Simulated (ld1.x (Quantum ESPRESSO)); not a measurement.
# An ultrasoft potential for Ni, from input to tests

Task: generate the file, and judge it by its errors in other configurations, its logarithmic derivatives, its ghosts and its cutoff.

Program: ld1.x (Quantum ESPRESSO) 7.5. Reference atom: PBEsol, scalar-relativistic, spherical and spin-unpolarised. All values are calculated.

**1. The atom and the settings**

The settings as typed:

```
element                 : nickel (Ni, Z = 28)
type                    : ultrasoft
frozen core             : [Ar]
valence charge          : 10
reference configuration : 3d8 4s1 4p0 (charge +1)
partial waves           : 4s (bound): rcut 2.35, rcutus 2.45 bohr; 4s channel at 1.05 Ry: rcut 2.35, rcutus 2.45 bohr; 4p (bound, empty): rcut 2.60, rcutus 2.85 bohr; 4p channel at 0.35 Ry: rcut 2.60, rcutus 2.85 bohr; 3d (bound): rcut 0.90, rcutus 1.00 bohr; 3d channel at 0.3 Ry: rcut 0.90, rcutus 1.00 bohr
local potential         : all-electron potential smoothed inside 1.20 bohr (lloc = -1)
core correction         : not asked for
augmentation charge     : built from norm-conserving waves at rcut, not smoothed further
```

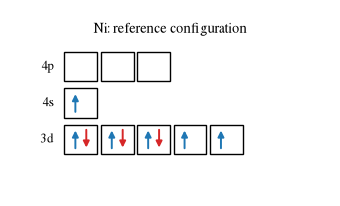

The outer shells as boxes. The arrows follow Hund's rule for the drawing; the calculation itself is spin-unpolarised.

An earlier all-electron run gives the scale for the radii.

All-electron outer shells of the reference configuration (PBEsol, scalar-relativistic, ld1.x):

```tsv
shell	level (eV)	outermost node (bohr)	outermost maximum (bohr)
3s	-119.89	0.30	0.64
3p	-80.38	0.27	0.65
3d	-17.95	–	0.63
4s	-13.18	0.92	2.13
4p	-7.53	1.00	2.67
```

**2. Generating the potential**

Ni.in reads:

```
 &input
   title='Ni', zed=28., rel=1, dft='PBESOL', iswitch=3,
   config='[Ar] 3d8 4s1 4p0',
   nld=3, rlderiv=3.10, eminld=-3.0, emaxld=5.0, deld=0.02
 /
 &inputp
   pseudotype=3, tm=.true., lloc=-1, rcloc=1.20,
   nlcc=.false.,
   file_pseudopw='Ni.UPF', file_wfcaegen='ae.wfc', file_wfcncgen='nc.wfc', file_beta='beta', file_chi='chi', file_wfcusgen='us.wfc'
 /
6
4S  1  0   1.00   0.00  2.35  2.45  0.0
4S  1  0   0.00   1.05  2.35  2.45  0.0
4P  2  1   0.00   0.00  2.60  2.85  0.0
4P  2  1   0.00   0.35  2.60  2.85  0.0
3D  3  2   8.00   0.00  0.90  1.00  0.0
3D  3  2   0.00   0.30  0.90  1.00  0.0
 &test
   configts(1)='3d8 4s1 4p0'
 /
```

Command:

```console
ld1.x < Ni.in > Ni.out
```

What the program wrote to Ni.out (without the banner and most projector matrices):

```text
     Program LD1 v.7.5
     --------------------------- All-electron run ----------------------------

     Ni
     scalar relativistic calculation

     atomic number is 28.00
     dft =PBESOL   lsd =0 sic =0 latt =0  beta=0.20 tr2=1.0E-14
     Exchange-correlation= PBESOL
                           (   1   4  10   8   0   0   0)
     mesh =1195 r(mesh) =  98.77016 a.u. xmin = -7.00 dx = 0.01250
     1 Ry =  13.60569312 eV, c = 137.03599908

     n l     nl                  e(Ry)          e(Ha)          e(eV)
     1 0     1S 1( 2.00)      -603.6815      -301.8407     -8213.5046
     2 0     2S 1( 2.00)       -72.7505       -36.3753      -989.8216
     2 1     2P 1( 6.00)       -62.7051       -31.3526      -853.1466
     3 0     3S 1( 2.00)        -8.8118        -4.4059      -119.8907
     3 1     3P 1( 6.00)        -5.9080        -2.9540       -80.3821
     3 2     3D 1( 8.00)        -1.3196        -0.6598       -17.9543
     4 0     4S 1( 1.00)        -0.9684        -0.4842       -13.1764
     4 1     4P 1( 0.00)        -0.5531        -0.2766        -7.5258

     final scf error:  1.6E-15 reached in  31 iterations

     Etot =   -3037.787020 Ry,   -1518.893510 Ha,  -41331.197968 eV

     Ekin =    3079.676723 Ry,    1539.838361 Ha,   41901.136410 eV
     Encl =   -7276.434968 Ry,   -3638.217484 Ha,  -99000.941208 eV
     Eh   =    1282.378366 Ry,     641.189183 Ha,   17447.646522 eV
     Exc  =    -123.407141 Ry,     -61.703571 Ha,   -1679.039692 eV

     normalization and overlap integrals

     s(1S/1S) =  1.000000  <r> =   0.0541  <r2> =    0.0039  r(max) =   0.0353
     s(2S/2S) =  1.000000  <r> =   0.2451  <r2> =    0.0709  r(max) =   0.2055
     s(2P/2P) =  1.000000  <r> =   0.2154  <r2> =    0.0570  r(max) =   0.1641
     s(3S/3S) =  1.000000  <r> =   0.7410  <r2> =    0.6346  r(max) =   0.6410
     s(3P/3P) =  1.000000  <r> =   0.7794  <r2> =    0.7177  r(max) =   0.6491
     s(3D/3D) =  1.000000  <r> =   0.9910  <r2> =    1.3072  r(max) =   0.6331
     s(4S/4S) =  1.000000  <r> =   2.5316  <r2> =    7.3600  r(max) =   2.1282
     s(4P/4P) =  1.000000  <r> =   3.2642  <r2> =   12.3643  r(max) =   2.6652

     ------------------------ End of All-electron run ------------------------

     --------------------- Generating US pseudopotential ---------------------

      Generating local potential from pseudized AE potential:
      Matching radius rcloc =   1.2000

      Local pseudo, rcloc= 1.213 Estimated cut-off energy=    16.52 Ry

      Wfc   4S  rcut= 2.323  Using Troullier-Martins method
      Wfc-us  4S rcutus= 2.442  Estimated cut-off energy=     7.79 Ry

      Wfc   4S  rcut= 2.323  Using Troullier-Martins method
      Wfc-us  4S rcutus= 2.442  Estimated cut-off energy=    13.61 Ry

      Wfc   4P  rcut= 2.632  Using Troullier-Martins method
      Wfc-us  4P rcutus= 2.837  Estimated cut-off energy=     9.40 Ry

      Wfc   4P  rcut= 2.632  Using Troullier-Martins method
      Wfc-us  4P rcutus= 2.837  Estimated cut-off energy=    11.93 Ry

      Wfc   3D  rcut= 0.898  Using Troullier-Martins method
      Wfc-us  3D rcutus= 0.993  Estimated cut-off energy=   115.68 Ry

      Wfc   3D  rcut= 0.898  Using Troullier-Martins method
      Wfc-us  3D rcutus= 0.993  Estimated cut-off energy=   123.89 Ry

     ------------------- End of pseudopotential generation -------------------

     [... the all-electron block is printed once more ...]


     Computing logarithmic derivative in   3.11605
     Message from routine run_pseudo:
     Warning: convergence not achieved
     Computing logarithmic derivative in   3.11605
     Computing the partial wave expansion
     R is outside the sphere for l=    0 j= 0.00
     R is outside the sphere for l=    0 j= 0.00
     R is outside the sphere for l=    1 j= 0.00
     R is outside the sphere for l=    1 j= 0.00
     R is outside the sphere for l=    2 j= 0.00
     R is outside the sphere for l=    2 j= 0.00

     ---------------------- Testing the pseudopotential ----------------------

     Ni
     scalar relativistic calculation

     atomic number is 28.00   valence charge is 10.00
     dft =PBESOL   lsd =0 sic =0 latt =0  beta=0.20 tr2=1.0E-14
     mesh =1195 r(mesh) =  98.77016 xmin = -7.00 dx = 0.01250

     n l     nl             e AE (Ry)        e PS (Ry)    De AE-PS (Ry)
     3 2     3D   1( 8.00)       -1.31961       -1.31962        0.00001
     1 0     4S   1( 1.00)       -0.96845       -0.96845        0.00000
     2 1     4P   1( 0.00)       -0.55314       -0.55314        0.00000

     eps = 9.4E-10  iter =201

     Etot =   -3037.787020 Ry,   -1518.893510 Ha,  -41331.197968 eV
     Etotps =   -75.589607 Ry,     -37.794804 Ha,   -1028.449001 eV

     Ekin =      76.703001 Ry,      38.351500 Ha,    1043.597492 eV
     Encl =    -204.953766 Ry,    -102.476883 Ha,   -2788.538046 eV
     Ehrt =      67.757856 Ry,      33.878928 Ha,     921.892601 eV
     Ecxc =     -12.082926 Ry,      -6.041463 Ha,    -164.396579 eV
     Epseu=      -3.013773 Ry,      -1.506886 Ha,     -41.004468 eV

     ---------------------- End of pseudopotential test ----------------------
```

Run time: 4.9 s. Hardware: 1 thread of Intel Xeon Platinum 8488C, shared host. This counts the later configuration tests of the new file too.

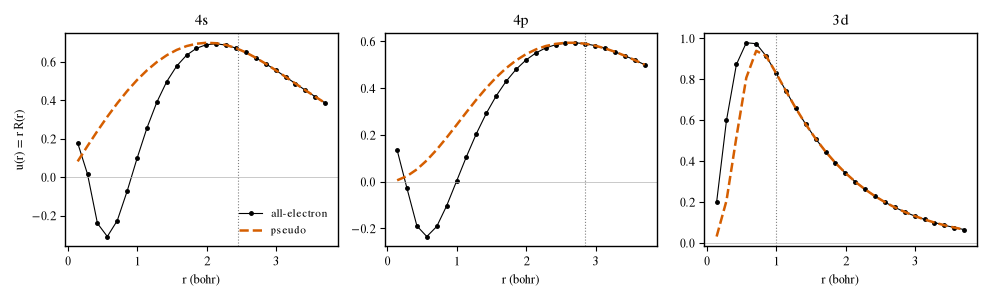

All-electron and pseudo partial waves (4s, 4p, 3d), with the matching radii dotted. The curves join 26 sampled radii, too few to resolve the innermost nodes.

**3. Configuration tests**

Ni.test.in reads:

```
 &input
   title='Ni', zed=28., rel=1, dft='PBESOL', iswitch=2,
   config='[Ar] 3d8 4s1 4p0'
 /
 &test
   file_pseudo='Ni.UPF', nconf=8,
   configts(1)='3d8 4s1 4p0',
   configts(2)='3d8 4s2 4p0',
   configts(3)='3d8 4s0 4p0',
   configts(4)='3d7 4s0 4p0',
   configts(5)='3d8 4s0 4p1',
   configts(6)='3d8.5 4s1.5 4p0',
   configts(7)='3d7 4s2 4p0',
   configts(8)='3d6 4s0 4p0'
 /
```

Command:

```console
ld1.x < Ni.test.in > Ni.test.out
```

Ni.test.out, the pseudopotential blocks, each with the warnings that came before it:

```text
     Warning: convergence not achieved
     ---------------------- Testing the pseudopotential ----------------------

     Ni
     scalar relativistic calculation

     atomic number is 28.00   valence charge is 10.00
     dft =PBESOL   lsd =0 sic =0 latt =0  beta=0.20 tr2=1.0E-14
     mesh =1195 r(mesh) =  98.77016 xmin = -7.00 dx = 0.01250

     n l     nl             e AE (Ry)        e PS (Ry)    De AE-PS (Ry)
     3 2     3D   1( 8.00)       -1.31961       -1.31962        0.00001
     1 0     4S   1( 1.00)       -0.96845       -0.96845        0.00000
     2 1     4P   1( 0.00)       -0.55314       -0.55314        0.00000

     eps = 1.2E-09  iter =201

     Etot =   -3037.787020 Ry,   -1518.893510 Ha,  -41331.197968 eV
     Etotps =   -75.589607 Ry,     -37.794804 Ha,   -1028.449001 eV

     Ekin =      76.703001 Ry,      38.351500 Ha,    1043.597492 eV
     Encl =    -204.953766 Ry,    -102.476883 Ha,   -2788.538046 eV
     Ehrt =      67.757856 Ry,      33.878928 Ha,     921.892601 eV
     Ecxc =     -12.082926 Ry,      -6.041463 Ha,    -164.396579 eV
     Epseu=      -3.013773 Ry,      -1.506886 Ha,     -41.004468 eV

     ---------------------- End of pseudopotential test ----------------------

     Warning: convergence not achieved
     ---------------------- Testing the pseudopotential ----------------------

     Ni
     scalar relativistic calculation

     atomic number is 28.00   valence charge is 10.00
     dft =PBESOL   lsd =0 sic =0 latt =0  beta=0.20 tr2=1.0E-14
     mesh =1195 r(mesh) =  98.77016 xmin = -7.00 dx = 0.01250

     n l     nl             e AE (Ry)        e PS (Ry)    De AE-PS (Ry)
     3 2     3D   1( 8.00)       -0.65417       -0.64053       -0.01364  !
     1 0     4S   1( 2.00)       -0.41616       -0.40329       -0.01287  !
     2 1     4P   1( 0.00)       -0.08762       -0.08365       -0.00398

     eps = 1.6E-11  iter =201

     Etot =   -3038.473244 Ry,   -1519.236622 Ha,  -41340.534517 eV
     Etotps =   -76.269332 Ry,     -38.134666 Ha,   -1037.697126 eV
     dEtot_ae =      -0.686224 Ry
     dEtot_ps =      -0.679725 Ry,   Delta E=      -0.006499 Ry

     Ekin =      76.106924 Ry,      38.053462 Ha,    1035.487452 eV
     Encl =    -211.471298 Ry,    -105.735649 Ha,   -2877.213591 eV
     Ehrt =      74.162569 Ry,      37.081284 Ha,    1009.033155 eV
     Ecxc =     -12.485442 Ry,      -6.242721 Ha,    -169.873091 eV
     Epseu=      -2.582085 Ry,      -1.291042 Ha,     -35.131051 eV

     ---------------------- End of pseudopotential test ----------------------

     ---------------------- Testing the pseudopotential ----------------------

     Ni
     scalar relativistic calculation

     atomic number is 28.00   valence charge is 10.00
     dft =PBESOL   lsd =0 sic =0 latt =0  beta=0.20 tr2=1.0E-14
     mesh =1195 r(mesh) =  98.77016 xmin = -7.00 dx = 0.01250

     n l     nl             e AE (Ry)        e PS (Ry)    De AE-PS (Ry)
     3 2     3D   1( 8.00)       -2.08291       -2.07528       -0.00763  !
     1 0     4S   1( 0.00)       -1.57641       -1.56559       -0.01082  !
     2 1     4P   1( 0.00)       -1.08772       -1.08505       -0.00268

     eps = 6.6E-15  iter =  8

     Etot =   -3036.518386 Ry,   -1518.259193 Ha,  -41313.937317 eV
     Etotps =   -74.321813 Ry,     -37.160907 Ha,   -1011.199784 eV
     dEtot_ae =       1.268634 Ry
     dEtot_ps =       1.267794 Ry,   Delta E=       0.000840 Ry

     Ekin =      77.405177 Ry,      38.702589 Ha,    1053.151087 eV
     Encl =    -197.623955 Ry,     -98.811978 Ha,   -2688.810890 eV
     Ehrt =      61.288177 Ry,      30.644088 Ha,     833.868128 eV
     Ecxc =     -11.695869 Ry,      -5.847934 Ha,    -159.130399 eV
     Epseu=      -3.695343 Ry,      -1.847672 Ha,     -50.277710 eV

     ---------------------- End of pseudopotential test ----------------------

     ---------------------- Testing the pseudopotential ----------------------

     Ni
     scalar relativistic calculation

     atomic number is 28.00   valence charge is 10.00
     dft =PBESOL   lsd =0 sic =0 latt =0  beta=0.20 tr2=1.0E-14
     mesh =1195 r(mesh) =  98.77016 xmin = -7.00 dx = 0.01250

     n l     nl             e AE (Ry)        e PS (Ry)    De AE-PS (Ry)
     3 2     3D   1( 7.00)       -3.45662       -3.46915        0.01254  !
     1 0     4S   1( 0.00)       -2.43992       -2.39502       -0.04490  !
     2 1     4P   1( 0.00)       -1.84973       -1.83447       -0.01526  !

     eps = 3.9E-15  iter = 11

     Etot =   -3033.766837 Ry,   -1516.883419 Ha,  -41276.500594 eV
     Etotps =   -71.569908 Ry,     -35.784954 Ha,    -973.758211 eV
     dEtot_ae =       4.020183 Ry
     dEtot_ps =       4.019699 Ry,   Delta E=       0.000484 Ry

     Ekin =      72.607180 Ry,      36.303590 Ha,     987.871012 eV
     Encl =    -181.262236 Ry,     -90.631118 Ha,   -2466.198361 eV
     Ehrt =      50.491514 Ry,      25.245757 Ha,     686.972043 eV
     Ecxc =     -10.544673 Ry,      -5.272337 Ha,    -143.467588 eV
     Epseu=      -2.861693 Ry,      -1.430847 Ha,     -38.935318 eV

     ---------------------- End of pseudopotential test ----------------------

     ---------------------- Testing the pseudopotential ----------------------

     Ni
     scalar relativistic calculation

     atomic number is 28.00   valence charge is 10.00
     dft =PBESOL   lsd =0 sic =0 latt =0  beta=0.20 tr2=1.0E-14
     mesh =1195 r(mesh) =  98.77016 xmin = -7.00 dx = 0.01250

     n l     nl             e AE (Ry)        e PS (Ry)    De AE-PS (Ry)
     3 2     3D   1( 8.00)       -1.43640       -1.43614       -0.00026
     1 0     4S   1( 0.00)       -1.04082       -1.04010       -0.00071
     2 1     4P   1( 1.00)       -0.61650       -0.61643       -0.00008

     eps = 5.3E-15  iter = 20

     Etot =   -3037.367138 Ry,   -1518.683569 Ha,  -41325.485179 eV
     Etotps =   -75.169791 Ry,     -37.584895 Ha,   -1022.737104 eV
     dEtot_ae =       0.419882 Ry
     dEtot_ps =       0.419817 Ry,   Delta E=       0.000066 Ry

     Ekin =      77.398791 Ry,      38.699395 Ha,    1053.064198 eV
     Encl =    -203.846809 Ry,    -101.923405 Ha,   -2773.477129 eV
     Ehrt =      66.724696 Ry,      33.362348 Ha,     907.835740 eV
     Ecxc =     -11.985074 Ry,      -5.992537 Ha,    -163.065235 eV
     Epseu=      -3.461395 Ry,      -1.730697 Ha,     -47.094678 eV

     ---------------------- End of pseudopotential test ----------------------

     ---------------------- Testing the pseudopotential ----------------------

     Ni
     scalar relativistic calculation

     atomic number is 28.00   valence charge is 10.00
     dft =PBESOL   lsd =0 sic =0 latt =0  beta=0.20 tr2=1.0E-14
     mesh =1195 r(mesh) =  98.77016 xmin = -7.00 dx = 0.01250

     n l     nl             e AE (Ry)        e PS (Ry)    De AE-PS (Ry)
     3 2     3D   1( 8.50)       -0.48586       -0.46789       -0.01797  !
     1 0     4S   1( 1.50)       -0.37127       -0.35837       -0.01289  !
     2 1     4P   1( 0.00)       -0.06830       -0.06579       -0.00251

     eps = 5.3E-15  iter = 48

     Etot =   -3038.560536 Ry,   -1519.280268 Ha,  -41341.722182 eV
     Etotps =   -76.354857 Ry,     -38.177429 Ha,   -1038.860755 eV
     dEtot_ae =      -0.773515 Ry
     dEtot_ps =      -0.765250 Ry,   Delta E=      -0.008266 Ry

     Ekin =      77.830960 Ry,      38.915480 Ha,    1058.944152 eV
     Encl =    -214.058127 Ry,    -107.029063 Ha,   -2912.409185 eV
     Ehrt =      75.731817 Ry,      37.865909 Ha,    1030.383866 eV
     Ecxc =     -12.702376 Ry,      -6.351188 Ha,    -172.824624 eV
     Epseu=      -3.157132 Ry,      -1.578566 Ha,     -42.954964 eV

     ---------------------- End of pseudopotential test ----------------------

     Warning: convergence not achieved
     ---------------------- Testing the pseudopotential ----------------------

     Ni
     scalar relativistic calculation

     atomic number is 28.00   valence charge is 10.00
     dft =PBESOL   lsd =0 sic =0 latt =0  beta=0.20 tr2=1.0E-14
     mesh =1195 r(mesh) =  98.77016 xmin = -7.00 dx = 0.01250

     n l     nl             e AE (Ry)        e PS (Ry)    De AE-PS (Ry)
     3 2     3D   1( 7.00)       -1.76634       -1.80640        0.04007  !
     1 0     4S   1( 2.00)       -1.10409       -1.10595        0.00186
     2 1     4P   1( 0.00)       -0.64347       -0.64383        0.00037

     eps = 1.6E-11  iter =201

     Etot =   -3037.286252 Ry,   -1518.643126 Ha,  -41324.384668 eV
     Etotps =   -75.072175 Ry,     -37.536088 Ha,   -1021.408982 eV
     dEtot_ae =       0.500768 Ry
     dEtot_ps =       0.517432 Ry,   Delta E=      -0.016664 Ry

     Ekin =      71.920075 Ry,      35.960038 Ha,     978.522470 eV
     Encl =    -197.815695 Ry,     -98.907847 Ha,   -2691.419636 eV
     Ehrt =      63.721306 Ry,      31.860653 Ha,     866.972538 eV
     Ecxc =     -11.479245 Ry,      -5.739622 Ha,    -156.183081 eV
     Epseu=      -1.418617 Ry,      -0.709309 Ha,     -19.301273 eV

     ---------------------- End of pseudopotential test ----------------------

     ---------------------- Testing the pseudopotential ----------------------

     Ni
     scalar relativistic calculation

     atomic number is 28.00   valence charge is 10.00
     dft =PBESOL   lsd =0 sic =0 latt =0  beta=0.20 tr2=1.0E-14
     mesh =1195 r(mesh) =  98.77016 xmin = -7.00 dx = 0.01250

     n l     nl             e AE (Ry)        e PS (Ry)    De AE-PS (Ry)
     3 2     3D   1( 6.00)       -5.02992       -5.09195        0.06202  !
     1 0     4S   1( 0.00)       -3.40905       -3.27524       -0.13381  !
     2 1     4P   1( 0.00)       -2.72761       -2.73376        0.00615  !

     eps = 5.0E-15  iter =  8

     Etot =   -3029.539189 Ry,   -1514.769595 Ha,  -41218.980514 eV
     Etotps =   -67.307247 Ry,     -33.653624 Ha,    -915.761749 eV
     dEtot_ae =       8.247831 Ry
     dEtot_ps =       8.282360 Ry,   Delta E=      -0.034529 Ry

     Ekin =      65.948910 Ry,      32.974455 Ha,     897.280627 eV
     Encl =    -161.822115 Ry,     -80.911057 Ha,   -2201.702036 eV
     Ehrt =      39.533981 Ry,      19.766991 Ha,     537.887214 eV
     Ecxc =      -9.182140 Ry,      -4.591070 Ha,    -124.929375 eV
     Epseu=      -1.785883 Ry,      -0.892942 Ha,     -24.298180 eV

     ---------------------- End of pseudopotential test ----------------------
```

The tests as a table, with energies relative to 3d8 4s1 4p0. A star marks tests that logged a warning.

```csv
valence configuration,charge,ΔE all-electron (eV),error AE − PS (meV)
3d8 4s2 4p0 *,0,-9.337,-88
3d8 4s0 4p0,+2,17.261,+11
3d7 4s0 4p0,+3,54.697,+6.6
3d8 4s0 4p1,+1,5.713,+0.9
3d8.5 4s1.5 4p0,0,-10.524,-112
3d7 4s2 4p0 *,+1,6.813,-227
3d6 4s0 4p0,+4,112.217,-470
```

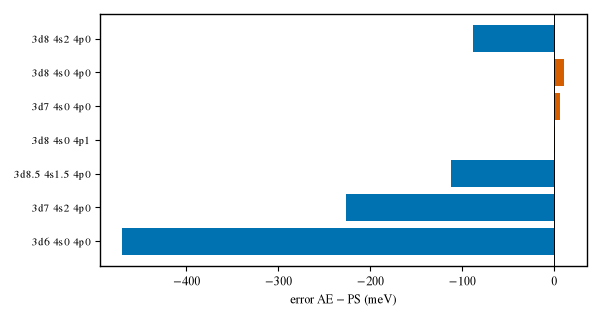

Error of the potential in each test configuration.

**4. Does it scatter like the atom?**

Taken from the files of the generation run. The phase is arctan(r·u′/u) with u = r·R, unwrapped, with energies in Ry. A pole is an energy at which the radial function vanishes at the test radius. The pseudo phase is shifted by a multiple of π to meet the all-electron one at the reference energy. Levels narrower than the energy grid can be missing from the poles. Left out: s, where the overlap operator is not positive , so their phases aren't trusted. The last column is the largest difference on the grid between −1 and +1 Ry.

| channel | radius (bohr) | reference (Ry) | poles AE | poles PS | window around the reference with phases within 0.05 rad (Ry) | largest difference near zero (rad) |
| --- | --- | --- | --- | --- | --- | --- |
| p | 3.12 | -0.55 | 0.51 | 0.51, 3.34 | below 2.0 | 0.000 |
| d | 3.12 | -1.32 | -1.29, 2.00 | -1.29, 2.00 | the whole range | 0.000 |

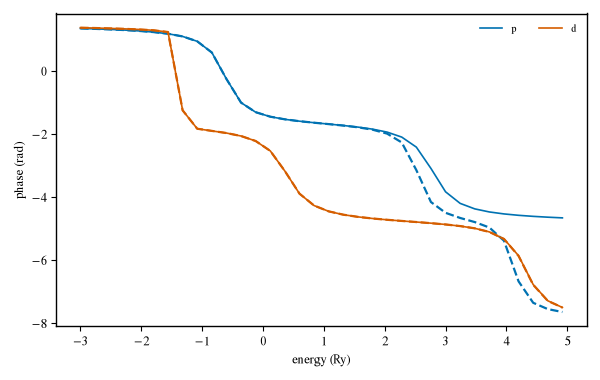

Phases by channel: all-electron solid, pseudo dashed.

**5. Plane-wave convergence, by spherical Bessel functions**

A separate test, outside the generator: the pseudo-atom's Hamiltonian at the reference potential is diagonalised in spherical Bessel functions j_l(qr) that vanish at 20 bohr, with q² up to the cutoff.

No cutoffs are read. The overlap operator is not positive in s (lowest eigenvalue -0.220), so the test is not defined there. The ghost test is not conclusive.

**6. Results**

```
                                                quantity                      value
                                                 cutoffs             not determined
                                            bound ghosts             not determined
                            largest test error (AE − PS)  -470 meV, for 3d6 4s0 4p0
largest phase difference near zero energy, channels read                  0.000 rad
         lowest eigenvalue of the overlap (Bessel basis)                 -0.220 (s)
```

What this shows: The overlap operator is not positive definite in s, so a plane-wave run would break down once the basis is large enough. By total energies transferability is poor: the largest error is 470 meV on 112.2 eV, for 3d6 4s0 4p0. That test lies far up in energy; among those under 40 eV, nearer to bonding, the largest error is 227 meV. No cutoffs are read. Ghosts could not be judged. Near zero energy the phases of the channels with partial waves that could be evaluated agree within 0.001 rad.
